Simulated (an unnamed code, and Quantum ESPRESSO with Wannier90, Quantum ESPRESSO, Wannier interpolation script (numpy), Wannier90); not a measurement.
# Do two codes agree on the Hall response of free-standing triangular Nb monolayer, spacing 2.74 A?

The same cell of free-standing triangular Nb monolayer, spacing 2.74 A goes through two programs. Which numbers are robust?

Calculated with the unnamed code, and Quantum ESPRESSO with Wannier90; PBE, plane waves, spinors with spin–orbit coupling; Wannier interpolation.

## (1) The starting structure

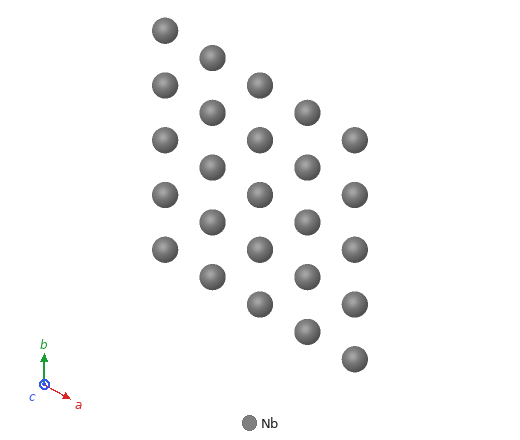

Start, viewed from above; niobium grey. 4×4×1 cells are drawn. Some periodic images of atoms are drawn too.

The cell holds 1 atom: 1 Nb. Its edges and angles: a = 2.740 Å, b = 2.740 Å, c = 14.000 Å, α = 90.0°, β = 90.0°, γ = 120.0°. model lattice. Vacuum lies along c.

 

## (2) Self-consistent run, the unnamed code

Anomalous and spin Hall currents need spin–orbit coupling here, so the states are spinors from the start. The run fixes the density and the energy scale for the windows of the Wannier step. With the coupling on, the direction of the moments lowers the symmetry and decides which components may be finite. A path through the zone is solved too, as a test for the model.

Starting order: parallel moments, majority spin along (0.00, 0.00, 1.00).

The input, input.yaml:

```yaml
crystal:
  lattice:
    - [2.74, 0.0, 0.0]
    - [-1.37, 2.37291, 0.0]
    - [0.0, 0.0, 14.0]
  atoms:
    - { symbol: Nb, position: [0.0, 0.0, 0.5], spin: 1.0, spin_axis: [0.0, 0.0, 1.0] }
kpoints:
  mp_grid: { grid: [9, 9, 1] }
  band_path:
    path:
      - [0.0, 0.0, 0.0]
      - [0.4999999689, 4.15e-08, 0.0]
      - [0.3333333126, 0.3333333955, 0.0]
      - [0.0, 0.0, 0.0]
    npoints: 15
scf:
  occupations: { method: fermi_dirac, width: 0.05 }
  n_extra_bands: 15
  max_iter: 120
hamiltonian:
  xc: pbe
  pseudopotentials: { kind: nc_fr }
magnetization:
  noncollinear: true
  spin_orbit: true
basis:
  ecutwfc: 890.0
output:
  write_bands: true
  eigenvalues: true
checkpoint:
  write: ck
```

On the command line:

```bash
> dft run input.yaml --threads 2 --pin off --max-ram 6144MiB --backend cpu --events-out ev --progress --plain --runs-dir out
```

Numbers of over 12 decimals in the logs are rounded to 6 here.

Output:

```text
Warning: basis.ecutwfc = 890 eV is below the records' recommended 1115.666836 eV, and the density's cutoff is lower with it unless basis.ecutrho_ratio is high enough to keep the records' density cutoff: compare with a run at a higher cutoff
scf.n_extra_bands = 15 over 13 filled bands (N_el = 13.0): the run solves 28 bands
Engine: dft, aarch64-unknown-linux-gnu
Pseudopotentials: kind: nc_fr
[...]
k-point 0: bands = [... 9 lower, -4.4799, -1.2948, -1.2948, 0.4072, 0.4072, 0.4735, 0.4735, 0.5618, ... 11 higher]
  k-point 1: bands = [... 9 lower, -3.9124, -1.0425, -1.0425, 0.0228, 0.0228, 0.2032, 0.2032, 0.9795, ... 11 higher]
  k-point 2: bands = [... 9 lower, -2.8746, -0.6463, -0.6463, -0.5869, -0.5869, -0.0200, -0.0200, 2.3574, ... 11 higher]
  k-point 11: bands = [... 9 lower, -0.6613, -0.6086, -0.6086, -0.1584, -0.1584, -0.0752, -0.0752, 2.0697, ... 11 higher]
[key lines of the parts left out:]
SCF converged after 16 iterations
Magnetization: |M| = 0.0000 μB,  M = (-0.0000, +0.0000, +0.0000) μB
Free energy (F): -1692.780951 eV
Fermi energy:    -0.082274 eV
```

Run time: 36 s. Hardware: 2 threads of Arm Neoverse V2, shared host; peak memory 0.65 GiB.

Read from the output:

```
Fermi energy  : -0.08227 eV
magnetization : 0 μB
```

The moments are lost.

The cutoff lies under the one recommended for these potentials, to save time; total energies need not be converged at it.

## (3) The Wannier set

Hall sums need up to millions of k-points, far too many to solve directly. Wannier functions carry the Hamiltonian from a coarse mesh to any point. States in the frozen window are kept exactly on the mesh, and the wide outer window gives the s and p orbitals states to project on.

Trial orbitals: Nb 5s, Nb 5p and Nb 4d (18 spinor functions). The windows are counted from the Fermi energy of the run before: outer to 38.0 eV above it, frozen to 3.0 eV.

input.yaml, the sections that differ from step 2:

```yaml
kpoints:
  mp_grid: { grid: [9, 9, 1] }
checkpoint:
  read: ck
  post_process_only: true
output:
  wannier:
    kmesh: [6, 6, 1]
    projections:
      - { species: Nb, l: s, shell: 5 }
      - { species: Nb, l: p, shell: 5 }
      - { species: Nb, l: d, shell: 4 }
    seedname: w
    disentanglement: { window: [-4.63, 37.92], frozen_window: [-4.63, 2.92] }
# crystal, scf, hamiltonian, magnetization, basis: as in step 2
```

Output:

```text
[...]
Nb: the file doesn't list 5p, so it is added from the neutral free atom
[...]
Crystal: 1 atoms, lattice volume = 91.025 Å³
Basis set: ecut = 890 eV, 5529 PW (Γ)
Bands: 28, of which v1, the nominal top of the filled ones, is band 13 counted from 1 (12 counted from 0)
Symmetry: 12 space group operations + 12 with time reversal
[...]
k-points: 12 of 81 (time reversal used)
[...]
--- Band table (eV; the first three rows and the last of 12) ---
  k-point 0: bands = [... 9 lower, -4.4799, -1.2948, -1.2948, 0.4072, 0.4072, 0.4735, 0.4735, 0.5618, ... 11 higher]
  k-point 1: bands = [... 9 lower, -3.9124, -1.0425, -1.0425, 0.0228, 0.0228, 0.2032, 0.2032, 0.9795, ... 11 higher]
  k-point 2: bands = [... 9 lower, -2.8746, -0.6463, -0.6463, -0.5869, -0.5869, -0.0200, -0.0200, 2.3574, ... 11 higher]
  k-point 11: bands = [... 9 lower, -0.6613, -0.6086, -0.6086, -0.1584, -0.1584, -0.0752, -0.0752, 2.0697, ... 11 higher]
[key lines of the parts left out:]
Magnetization: |M| = 0.0000 μB,  M = (+0.0000, +0.0000, +0.0000) μB
Free energy (F): -1692.780951 eV
Fermi energy:    -0.082274 eV
```

The job ended after 2.6 min (2 threads; peak memory 1.1 GiB; 5.2 min of CPU time).

The run warns that some states missed the solver's threshold; the test on the path below shows whether that reached the model.

The run wrote the overlaps, projections and energies for the next step.

## (4) Berry-phase sums

The spin Berry curvature peaks sharply where spin–orbit coupling splits states near the Fermi energy, so the sum is repeated on finer meshes, and a temperature smooths the occupation step.

A script picks the subspace from the projections, lowers the spread by a short descent, and takes spin and orbital operators from the orthonormalised projections. Pairs of states closer than 0.02 eV are damped in the spin and orbital sums (the key broadening serves the optics alone). Meshes are rounded to multiples of the Wannier mesh, and the results are averaged over the point group, which imposes its zeros and equalities. The tops of the windows are set anew from the energies on the Wannier mesh. The cell holds 14.0 Å along the normal, vacuum included. Logs give S/cm of that cell; tables and results give the sheet's conductance, and components with a current or field along the normal have no meaning. The axis is that of the majority spin, which the programs print as a positive magnetization.

The input, berry.in:

```
seed = w
model = projections
fermi_energy = -0.08227
temperature = 100
threads = 2
electrons = 5
meshes = 66 66 1  150 150 1  222 222 1
reduce_mesh = true
outer_window = -4.63 37.90
frozen_window = -4.63 2.92
subspace_iterations = 15
spread_steps = 150
start = atomic
broadening = 0.2
bands_file = bands.tsv
path = 0 0 0  0.49999997 4.15e-08 0  0.33333331 0.3333334 0  0 0 0
check_window = 1.5
```

On the command line:

```bash
> python berry.py berry.in
```

Output:

```text
Wannier interpolation of Berry-phase quantities

 bands 128, functions 18, k-points 36 (6 6 1), neighbours 8
 states in the outer window: 94 to 118; frozen: 8 to 10
 subspace: Omega_I = 19.3378 A^2 after 15 iterations; least singular value of the projections 2.24e-02; spread descent 150 steps; share on the trial orbitals 0.9280
 total spread 23.9280 A^2
   n      centre (A)                     spread (A^2)
   1    0.2960    0.4465    7.7363     1.4290
   2   -0.4463    0.2957    7.7350     1.4326
   3    0.3003    0.4431    6.2627     1.4282
   4   -0.3673    0.3875    6.2637     1.4318
   5   -0.5351    0.0392    7.7269     1.4308
   6    0.4834    0.2301    7.7360     1.4306
[...]
sums are averaged over 48 operations of the point group (24 with time reversal)
 Fermi level of the model for 5 electrons at 100 K: -0.0311 eV (+51 meV from the typed one)

 bands on the path within 1.5 eV of the Fermi level: miss against the run's own, r.m.s. 10.5 meV, largest 33 meV (480 levels)
 model ready after 5 s

 anomalous Hall conductivity at the Fermi level (S/cm)
   mesh            T = 0: yz          zx          xy    |  T: yz          zx          xy       seconds   points summed
   66   66    1          0.0         0.0         0.0  |         0.0         0.0         0.0       1.2      4356
  150  150    1          0.0         0.0         0.0  |         0.0         0.0         0.0       0.7      2340
  222  222    1          0.0         0.0         0.0  |         0.0         0.0         0.0       1.4      4788
 mesh 66 66 1: spin Hall z:xy x:yz y:zx    -192.7      -1.0      -1.0; orbital    1049.4    -358.1     563.2; Nernst   0.000   0.000   0.000
 mesh 150 150 1: spin Hall z:xy x:yz y:zx    -171.8      -1.0      -1.2; orbital    1048.2    -361.7     552.7; Nernst   0.000   0.000   0.000
 mesh 222 222 1: spin Hall z:xy x:yz y:zx    -163.8      -1.0      -1.2; orbital    1048.2    -361.1     554.5; Nernst   0.000   0.000   0.000
 largest part removed by the averaging on the shifted mesh 66 66 1 (noise of model and mesh): ahc 0, shc 1, ohc 17

 at the Fermi level, T = 100 K: states below 5.002, density of states 1.567 /eV a cell
[...]
plasma energies xx yy zz (eV):    5.343    5.343    0.000
[...]
spin Hall conductivity ((hbar/e) S/cm); rows current, columns field
   x         0.0        0.0        0.0
             0.0        0.0       -1.0
             0.0        1.2        0.0
   y         0.0        0.0        1.0
             0.0        0.0        0.0
            -1.2        0.0        0.0
   z         0.0     -163.8        0.0
           163.8        0.0        0.0
             0.0        0.0        0.0
 orbital (atom-centred) Hall conductivity ((hbar/e) S/cm); rows current, columns field
   x         0.0        0.0        0.0
             0.0        0.0     -361.1
             0.0     -554.5        0.0
   y         0.0        0.0      361.1
             0.0        0.0        0.0
           554.5        0.0        0.0
   z         0.0     1048.2        0.0
         -1048.2        0.0        0.0
             0.0        0.0        0.0
[...]
done after 9 s
```

Run time: 9.2 s. Hardware: 2 threads; peak memory 0.39 GiB.

Counting electrons on the dense mesh moves the Fermi energy by +51 meV from the typed one; the mesh and smearing of the self-consistent run and the miss of the model all enter. All sums of the script use the moved value.

The model follows the run's bands within 1.5 eV of the Fermi energy to 11 meV r.m.s. and 33 meV at worst, inside the 50 and 400 meV that were set as limits.

On the meshes from coarse to fine the spin Hall component z:xy at 100 K reads -0.696, -0.621 and -0.592 (hbar/e) e²/h. The last step changes it by about 5 %.

T = 100 K, mesh [222, 222, 1]. Table of spin Hall conductivity, z:xy by shift of the Fermi energy, zero at the neutral filling:

```csv
shift of the Fermi energy (eV),"spin Hall conductivity, z:xy ((hbar/e) e²/h)"
-1.4,0.690
-1.2,0.345
-1.0,0.081
-0.8,-0.036
-0.6,-1.28
-0.4,0.231
-0.2,-0.433
0.0,-0.592
0.2,-0.326
0.4,-0.748
0.6,-0.898
0.8,-0.245
1.0,-0.094
1.2,0.0460
1.4,0.612
```

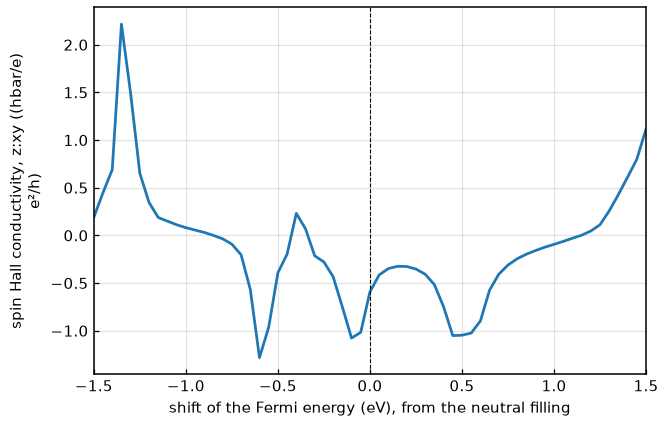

Spin Hall conductivity, z:xy against shift of the Fermi energy.

## (5) The state with spin–orbit coupling, Quantum ESPRESSO

The second program starts from the same cell and the same pattern of moments (typed as fractions of the valence charge, somewhat larger).

Starting order: parallel moments, majority spin along (0.00, 0.00, 1.00).

The input, scf.in:

```
&control
  calculation = 'scf', prefix = 'w', outdir = './tmp', pseudo_dir = './pseudo'
/
&system
  ibrav = 0, nat = 1, ntyp = 1
  ecutwfc = 70
  occupations = 'smearing', smearing = 'fd', degauss = 0.003675
  nbnd = 29
  noncolin = .true., lspinorb = .true.
  starting_magnetization(1) = 0.115, angle1(1) = 0.0000, angle2(1) = 0.0000
/
&electrons
  conv_thr = 1e-09, mixing_beta = 0.4, mixing_mode = 'plain', electron_maxstep = 100
/
CELL_PARAMETERS angstrom
 2.74000000 0.00000000 0.00000000
 -1.37000000 2.37291000 0.00000000
 0.00000000 0.00000000 14.00000000
ATOMIC_SPECIES
 Nb 1.0 Nb.upf
ATOMIC_POSITIONS crystal
 Nb 0.00000000 0.00000000 0.50000000
K_POINTS automatic
 9 9 1 0 0 0
```

On the command line:

```bash
> OMP_NUM_THREADS=1 mpirun -n 2 pw.x -nk 2 -in scf.in > scf.out
```

Output:

```text
[excerpt: banner, timings and solver notes left out]
Program PWSCF v.7.5 starts
     bravais-lattice index     =            0
     lattice parameter (alat)  =       5.1778  a.u.
     unit-cell volume          =     614.2660 (a.u.)^3
     number of atoms/cell      =            1
     number of atomic types    =            1
     number of electrons       =        13.00
     number of Kohn-Sham states=           29
[...]
Called by *egterg:
     Called by h_psi:
     General routines
     Parallel routines
=------------------------------------------------------------------------------=
   JOB DONE.
=------------------------------------------------------------------------------=
=------------------------------------------------------------------------------=
   JOB DONE.
=------------------------------------------------------------------------------=
[key lines of the parts left out:]
total magnetization       =    -0.00    -0.00     0.00 Bohr mag/cell
!    total energy              =    -124.41855867 Ry
the Fermi energy is    -0.0820 ev
convergence has been achieved in  12 iterations
```

Read from the output:

```
Fermi energy           : -0.082 eV
magnetization          : 0, 0, 0 μB
absolute magnetization : 0 μB
```

The moments are lost.

## (6) States on the Wannier mesh

This interface needs every point of a uniform mesh, without symmetry, and many empty states for the outer window.

The input, nscf.in:

```
&control
  calculation = 'nscf', prefix = 'w', outdir = './tmp', pseudo_dir = './pseudo', verbosity = 'low'
/
&system
  ibrav = 0, nat = 1, ntyp = 1
  ecutwfc = 70
  occupations = 'smearing', smearing = 'fd', degauss = 0.003675
  nbnd = 89
  noncolin = .true., lspinorb = .true.
  starting_magnetization(1) = 0.115, angle1(1) = 0.0000, angle2(1) = 0.0000
  nosym = .true., noinv = .true.
/
&electrons
  conv_thr = 1e-09, mixing_beta = 0.4, mixing_mode = 'plain', electron_maxstep = 100, diago_full_acc = .true.
/
CELL_PARAMETERS angstrom
 2.74000000 0.00000000 0.00000000
 -1.37000000 2.37291000 0.00000000
 0.00000000 0.00000000 14.00000000
ATOMIC_SPECIES
 Nb 1.0 Nb.upf
ATOMIC_POSITIONS crystal
 Nb 0.00000000 0.00000000 0.50000000
K_POINTS crystal
36
 0.0000000000 0.0000000000 0.0000000000 0.02777778
 0.0000000000 0.1666666667 0.0000000000 0.02777778
 0.0000000000 0.3333333333 0.0000000000 0.02777778
 ... (the rest of the uniform mesh)
```

On the command line:

```bash
> OMP_NUM_THREADS=1 mpirun -n 2 pw.x -nk 2 -in nscf.in > nscf.out
```

Output:

```text
[excerpt: banner, timings and solver notes left out]
[banner, memory and clock lines left out]
     bravais-lattice index     =            0
     lattice parameter (alat)  =       5.1778  a.u.
     unit-cell volume          =     614.2660 (a.u.)^3
     number of atoms/cell      =            1
     number of atomic types    =            1
     number of electrons       =        13.00
     number of Kohn-Sham states=           89
     kinetic-energy cutoff     =      70.0000  Ry
     charge density cutoff     =     280.0000  Ry
[...]
21.7880  21.7881  22.6741  22.6775  22.7604  22.7638  23.1637  23.1637
    25.1124  25.1125  25.4949  25.4952  26.0086  26.0115  26.1408  26.1410
    27.4871  27.4871  28.1503  28.1536  29.3467  29.3490  29.6011  29.6011
    30.1913  30.1915  31.0174  31.0175  31.4242  31.4249  31.5726  31.5729
    31.8970
     the Fermi energy is    -0.1119 ev
     (compare with:    -0.0820 eV, computed in scf)
     XML data file, pseudopotentials, collected wavefunctions
```

Hardware: 2 MPI ranks.

## (7) Overlaps, projections and spin matrices

Overlaps between neighbouring points give spreads and the position operator; the spin matrices serve the spin current.

The input, pw2wan.in:

```
&inputpp
  outdir = './tmp', prefix = 'w', seedname = 'w'
  write_mmn = .true., write_amn = .true., write_spn = .true., spn_formatted = .true.
/
```

On the command line:

```bash
> OMP_NUM_THREADS=1 mpirun -n 2 pw2wannier90.x -in pw2wan.in > pw2wannier90.out
```

Output:

```text
[excerpt: banner, timings and solver notes left out]
[banner, memory and clock lines left out]
     Reading nscf_save data
     ./tmp/w.save/
     IMPORTANT: XC functional enforced from input :
     Exchange-correlation= PBE
                           (   1   4   3   4   0   0   0)
     Any further DFT definition will be discarded
     Please, verify this is what you really want
     Reading collected, re-writing distributed wavefunctions
      Spin CASE ( non-collinear )
  Wannier mode is: standalone
  -----------------
  *** Reading nnkp
  -----------------
[...]
0.000000    0.000000    2.554745  1  1  1    1.000000
[... cut ...]
  *** Compute  A projections
  Number of local k points =       36
  AMN calculated
  ---------------
  *** Compute  M
  ---------------
  Number of local k points =       36
  MMN calculated
  ------------------
  *** Compute  Spin
  ------------------
  Number of local k points =       36
  SPIN calculated
  *** Orbital terms are not computed
  *** SHC terms are not computed
  ----------------
  *** Write bands
  ----------------
  *** Plot info is not printed
  *** Parity info is not printed
  ------------
  *** Stop pp
  ------------
     Internal routines:
     Internal routines:
```

## (8) Subspace and localisation

Wannier90 first disentangles the subspace, then fixes the gauge.

The input, w.win:

```
num_wann = 18
num_bands = 81
exclude_bands = 1-8
dis_win_max = 30.52
dis_froz_max = 2.92
dis_num_iter = 200
dis_conv_tol = 1e-7
dis_mix_ratio = 0.8
num_iter = 200
conv_tol = 1e-6
conv_window = 4
num_print_cycles = 50
guiding_centres = true
spinors = true
spn_formatted = true
write_u_matrices = true
begin projections
f=0.000000,0.000000,0.500000:s;p;d
end projections
begin unit_cell_cart
ang
 2.74000000 0.00000000 0.00000000
 -1.37000000 2.37291000 0.00000000
 0.00000000 0.00000000 14.00000000
end unit_cell_cart
begin atoms_frac
Nb 0.00000000 0.00000000 0.50000000
end atoms_frac
mp_grid = 6 6 1
begin kpoints
 0.0000000000 0.0000000000 0.0000000000
 0.0000000000 0.1666666667 0.0000000000
 0.0000000000 0.3333333333 0.0000000000
 ... (the rest of the uniform mesh)
end kpoints
```

On the command line:

```bash
> OMP_NUM_THREADS=1 mpirun -n 2 wannier90.x w > wannier90.out
```

Output:

```text
[excerpt: banners, tables of k-points and intermediate centres left out]
                                    SYSTEM
                                    ------
                              Lattice Vectors (Ang)
                    a_1     2.740000   0.000000   0.000000
                    a_2    -1.370000   2.372910   0.000000
                    a_3     0.000000   0.000000  14.000000
                   Unit Cell Volume:      91.02483  (Ang^3)
                        Reciprocal-Space Vectors (Ang^-1)
                    b_1     2.293133   1.323941  -0.000000
[...]
 All done: wannier90 exiting
```

Hardware: 2 MPI ranks.

Wannier90's subspace iteration was stopped at its cap, which is common practice; the check of the interpolation is the first test of the model.

This step gave:

- gauge-invariant spread: 21.10 Å²
- diagonal spread: 0.03713 Å²
- off-diagonal spread: 4.731 Å²
- total spread: 25.87 Å²

Interpolated by postw90 (geninterp) along a path through the zone, the model misses the run's bands near the Fermi energy by 11 meV r.m.s. (45 meV at most).

[end of part 1 of 2]

[Logs and program files are shortened in this print: banners, set-up blocks, solver, clock and traceback lines can be left out without a mark of their own.]

[Logs are printed without paths, hosts, clocks, repeated set-up lines and the standing remarks that a program may print on its own settings, such as how far it seeks lower states.]

[Hosts, paths, dates, database ids (printed as entryN), source tags and the programs' standing remarks are cut or masked in the printed files.]

[Where a cell is said to come from a database of computed structures, the database is the Materials Project.]

[Lattice constants of own cells that a recipe calls measured were typed without a cited source.]
